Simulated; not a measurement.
# Cu: single-point calculation

The run: single-point calculation of Cu (Im-3m, 1 atom in the cell). Method and program: DFT, LDA, plane waves, norm-conserving potentials.

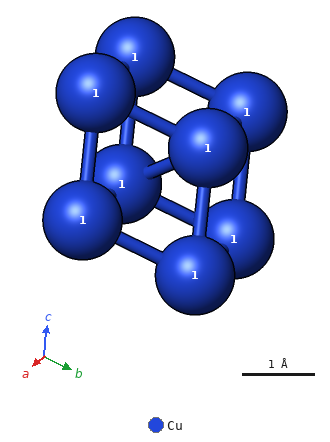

**Figure 1.** The structure (ball-and-stick view of the cell of the calculation, seen slightly off an axis; atoms are numbered from 1 in the order of the input). An atom can appear more than once, as a periodic image. Near neighbours in the periodic cell (some may lie outside the picture): Cu has 8 Cu at 1.78 Å.

**Input**
```yaml
crystal:
  lattice:
    - [-1.0301544603, 1.0301544603, 1.0301544603]
    - [1.0301544603, -1.0301544603, 1.0301544603]
    - [1.0301544603, 1.0301544603, -1.0301544603]
  atoms:
    - { symbol: Cu, position: [0.0, 0.0, 0.0] }
kpoints:
  mp_grid: { grid: [19, 19, 19] }
scf:
  occupations: { method: fermi_dirac, width: 0.08 }
  max_iter: 2.5
hamiltonian:
  xc: lda
  pseudopotentials: { kind: nc }
output:
  forces: true
  stress: true
  eigenvalues: true
```

Command:
```bash
dft run input.yaml --threads 1 --pin off --max-ram 2048MiB --backend cpu --events-out ev --progress --plain --runs-dir out
```

**The program's output**
```
Error: YAML parse error: error: line 12 column 13: invalid u64
  --> <input>:12:13
   |
10 | scf:
11 |   occupations: { method: fermi_dirac, width: 0.08 }
12 |   max_iter: 2.5
   |             ^ invalid u64
13 | hamiltonian:
14 |   xc: lda
   |
```

**Outcome**

```tsv
quantity	value
outcome	refused by the program
space group (tolerance 0.01 Å)	Im-3m (229)
hardware	1 thread of Arm Neoverse V2, 112 GiB of memory available, shared host
```

**What went wrong**

This input holds a deliberate fault: a value of the wrong type. The program refused the input: “YAML parse error: error: line 12 column 13: invalid u64 --> <input>:12:13 | 10 | scf: 11 | occupations: { method: fermi_dirac, width: 0.08 } 12 | max_iter: 2.5 | ^ invalid u64 13 | hamiltonian: 14 | xc: lda |”

The run behind this lasted 0.02 s of wall time on one thread of Arm Neoverse V2. The machine was shared with other jobs. The program was a development build.
